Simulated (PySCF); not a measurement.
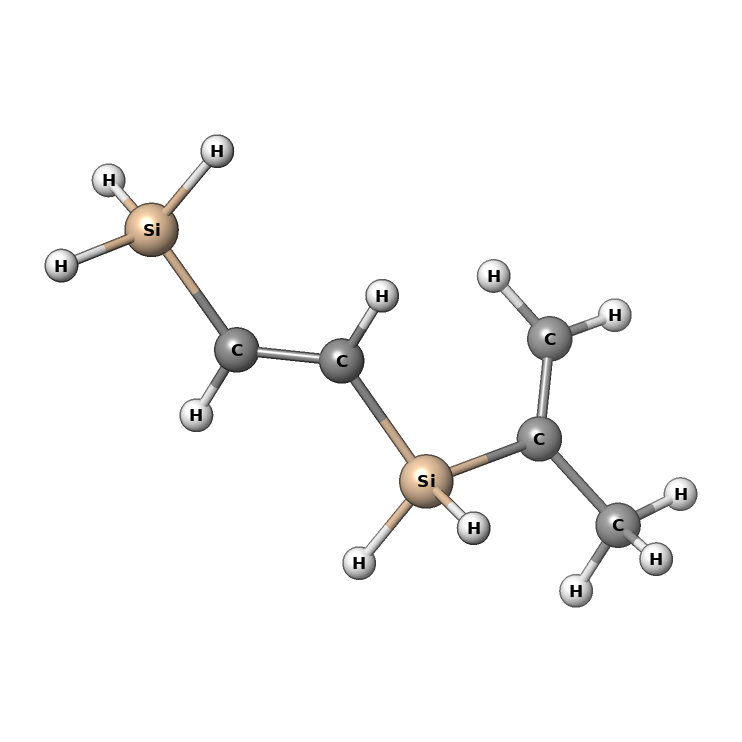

A ball-and-stick model of a molecule.

Geometry: an end point of a reaction path computed with GFN2-xTB.

Give the formula.

C5H12Si2, 19 atoms: 5 carbon, 12 hydrogen and 2 silicon.

Give a SMILES string for it.

C=C(C)[SiH2]/C=C/[SiH3]

Describe its rings.

It has no ring.

Count the bonded pairs by element.

7 C–H, 5 Si–H, 3 C–C, 3 C–Si.

Name functional groups in it.

Among them: alkene, Si–H bond.

The PBE0/pcSseg-1 NMR shielding run behind this (19 atoms in its input) needed 86 s (wall time) on one thread of Intel Xeon at 2.5 GHz, with a peak memory of 0.86 GiB. The host was shared, so the time is rough.
